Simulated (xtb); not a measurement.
**GFN2-xTB run of C3H2ClN (2-chloroacrylonitrile)**

What is the energy change on altering one bond length of C3H2ClN (2-chloroacrylonitrile) at GFN2-xTB? 

The calculation is run with xtb 6.7.1.

11 further runs of the same task are left out: 11 set aside as unsound or not needed.

## Step 1: The structure to begin with

The species is C3H2ClN (7 atoms), meant as a singlet with charge 0. SMILES: `C=C(Cl)C#N`. The coordinates come from a GFN2-xTB relaxation.

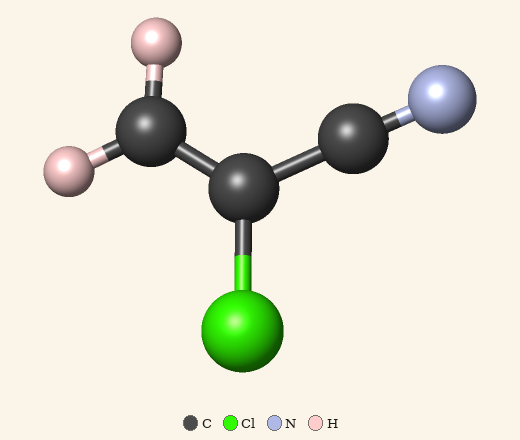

The structure, seen from a chosen angle (carbon dark grey, chlorine green, nitrogen light blue, hydrogen pink).

## Step 2: Energy and forces at GFN2-xTB

input.xyz

```xyz
7

C     -0.18635     0.31552     1.01913
C      0.18138    -0.33299    -0.08055
Cl     1.00420    -1.86177    -0.05326
C     -0.06023     0.15657    -1.38664
N     -0.25155     0.54215    -2.44791
H     -0.69624     1.26121     0.94961
H      0.00881    -0.08068     1.99961
```

Run with:

```bash
$ xtb input.xyz --gfn 2 --grad -P 1 | tee input.out
```

What it wrote (excerpt; [...] marks lines left out):

```text
* xtb version 6.7.1
[...]
          :  # basis functions                  28          :
[...]
          :  # electrons                        26          :
[...]
          :  Hamiltonian                  GFN2-xTB          :
[...]
          :  net charge                          0          :
          :  unpaired electrons                  0          :
[...]
   *** convergence criteria satisfied after 13 iterations ***
[...]
         ::                     SUMMARY                     ::
         :::::::::::::::::::::::::::::::::::::::::::::::::::::
         :: total energy             -14.837801953593 Eh    ::
         :: gradient norm              0.000927863914 Eh/a0 ::
         :: HOMO-LUMO gap              3.643016026095 eV    ::
         ::.................................................::
         :: SCC energy               -15.060532333083 Eh    ::
         :: -> isotropic ES            0.010739789967 Eh    ::
         :: -> anisotropic ES         -0.001506572527 Eh    ::
         :: -> anisotropic XC          0.020379486826 Eh    ::
         :: -> dispersion             -0.004312805617 Eh    ::
         :: repulsion energy           0.222730379490 Eh    ::
         :: add. restraining           0.000000000000 Eh    ::
         :: total charge              -0.000000000000 e     ::
         :::::::::::::::::::::::::::::::::::::::::::::::::::::
[...]
        13        2.0000           -0.4309859             -11.7277 (HOMO)
        14                         -0.2971075              -8.0847 (LUMO)
[...]
     #   Z          covCN         q      C6AA      α(0)
     1   6 C        2.882    -0.082    30.060     8.988
     2   6 C        2.851     0.112    25.521     8.280
     3  17 Cl       0.989    -0.135   103.368    15.554
     4   6 C        1.967     0.120    28.111     8.562
     5   7 N        0.911    -0.184    24.990     7.230
     6   1 H        0.926     0.084     1.939     2.178
     7   1 H        0.926     0.085     1.930     2.172
[...]
     #   Z sym  total        # sym  WBO       # sym  WBO       # sym  WBO
 ---------------------------------------------------------------------------
     1   6 C    3.983 --     2 C    1.824     7 H    0.969     6 H    0.964
                             5 N    0.118
     2   6 C    3.928 --     1 C    1.824     4 C    1.090     3 Cl   0.969
     3  17 Cl   1.152 --     2 C    0.969
     4   6 C    3.953 --     5 N    2.818     2 C    1.090
     5   7 N    3.020 --     4 C    2.818     1 C    0.118
     6   1 H    0.993 --     1 C    0.964
     7   1 H    0.993 --     1 C    0.969
 ---------------------------------------------------------------------------
[...]
molecular dipole:
                 x           y           z       tot (Debye)
 q only:       -0.223       0.388       0.845
   full:        0.016      -0.069       1.264       3.219
molecular quadrupole (traceless):
[...]
          | TOTAL ENERGY              -14.837801953593 Eh   |
          | GRADIENT NORM               0.000927863914 Eh/α |
          | HOMO-LUMO GAP               3.643016026095 eV   |
           -------------------------------------------------
[...]
```

Standard error:

```text
normal termination of xtb
```

Run time: 0.072 s. Hardware: 1 thread of Intel Xeon Platinum 8175M at 2.50GHz (Skylake/Cascade Lake), shared host.

## Step 3: The distorted shape

.CHRG

```
0
```

.UHF

```
0
```

start.xyz

```xyz
7

C      0.06861500    -0.15736200     1.05389300
C      0.43634500    -0.80587200    -0.04578700
Cl     1.25916500    -2.33465200    -0.01849700
C      0.19473500    -0.31631200    -1.35187700
N      0.00341500     0.06926800    -2.41314700
H     -0.69624000     1.26121000     0.94961000
H      0.26377500    -0.55356200     2.03437300
```

Run with:

```bash
$ xtb start.xyz --grad --json | tee out.txt
```

What it wrote (excerpt; [...] marks lines left out):

```text
* xtb version 6.7.1
[...]
          :  # basis functions                  28          :
[...]
          :  # electrons                        26          :
[...]
          :  Hamiltonian                  GFN2-xTB          :
[...]
          :  net charge                          0          :
          :  unpaired electrons                  0          :
[...]
   *** convergence criteria satisfied after 14 iterations ***
[...]
         ::                     SUMMARY                     ::
         :::::::::::::::::::::::::::::::::::::::::::::::::::::
         :: total energy             -14.766855035606 Eh    ::
         :: gradient norm              0.110195014614 Eh/a0 ::
         :: HOMO-LUMO gap              3.699080263066 eV    ::
         ::.................................................::
         :: SCC energy               -14.971171153665 Eh    ::
         :: -> isotropic ES            0.010239250794 Eh    ::
         :: -> anisotropic ES         -0.001418533668 Eh    ::
         :: -> anisotropic XC          0.022449140952 Eh    ::
         :: -> dispersion             -0.004626464988 Eh    ::
         :: repulsion energy           0.204316118059 Eh    ::
         :: add. restraining           0.000000000000 Eh    ::
         :: total charge              -0.000000000000 e     ::
         :::::::::::::::::::::::::::::::::::::::::::::::::::::
[...]
        13        2.0000           -0.4310540             -11.7296 (HOMO)
        14                         -0.2951153              -8.0305 (LUMO)
[...]
     #   Z          covCN         q      C6AA      α(0)
     1   6 C        2.031    -0.054    32.467     9.203
     2   6 C        2.851     0.112    25.528     8.281
     3  17 Cl       0.989    -0.127   103.137    15.537
     4   6 C        1.967     0.122    28.069     8.556
     5   7 N        0.911    -0.185    25.016     7.234
     6   1 H        0.075     0.041     6.065     4.502
     7   1 H        0.926     0.092     1.856     2.130
[...]
molecular dipole:
                 x           y           z       tot (Debye)
 q only:       -0.182       0.311       0.847
   full:        0.065      -0.160       1.260       3.233
molecular quadrupole (traceless):
[...]
          | TOTAL ENERGY              -14.766855035606 Eh   |
          | GRADIENT NORM               0.110195014614 Eh/α |
          | HOMO-LUMO GAP               3.699080263066 eV   |
           -------------------------------------------------
[...]
```

Standard error:

```text
normal termination of xtb
```

Run time: 0.085 s. Hardware: 1 thread of Intel Xeon Platinum 8175M at 2.50GHz (Skylake/Cascade Lake), shared host.

## Step 4: Outcome

At GFN2-xTB:

```
                                                         quantity          value
                                        first shape: total energy   -14.83780 Eh
                                       first shape: dipole moment         3.22 D
                                         first shape: HOMO energy      -11.73 eV
                                         first shape: LUMO energy       -8.08 eV
                                       first shape: HOMO–LUMO gap        3.64 eV
                                   first shape: dispersion energy  -11.32 kJ/mol
                            first shape: largest force on an atom     0.027 eV/Å
                      first shape: mean polarisability (D4 model)     53.0 bohr³
                                    distorted shape: total energy   -14.76686 Eh
                                   distorted shape: dipole moment         3.23 D
                                     distorted shape: HOMO energy      -11.73 eV
                                     distorted shape: LUMO energy       -8.03 eV
                                   distorted shape: HOMO–LUMO gap        3.70 eV
                               distorted shape: dispersion energy  -12.15 kJ/mol
                        distorted shape: largest force on an atom     4.503 eV/Å
                  distorted shape: mean polarisability (D4 model)     55.4 bohr³
energy change with the C1–H6 bond stretched from 1.077 to 1.615 Å       1.931 eV
```

In words: With the C1–H6 bond stretched from 1.077 to 1.615 Å the energy rises by 1.93 eV (186 kJ/mol). Mulliken charges (first shape) run from -0.18 on N5 to +0.12 on C4. Mulliken charges (distorted shape) run from -0.19 on N5 to +0.12 on C4.
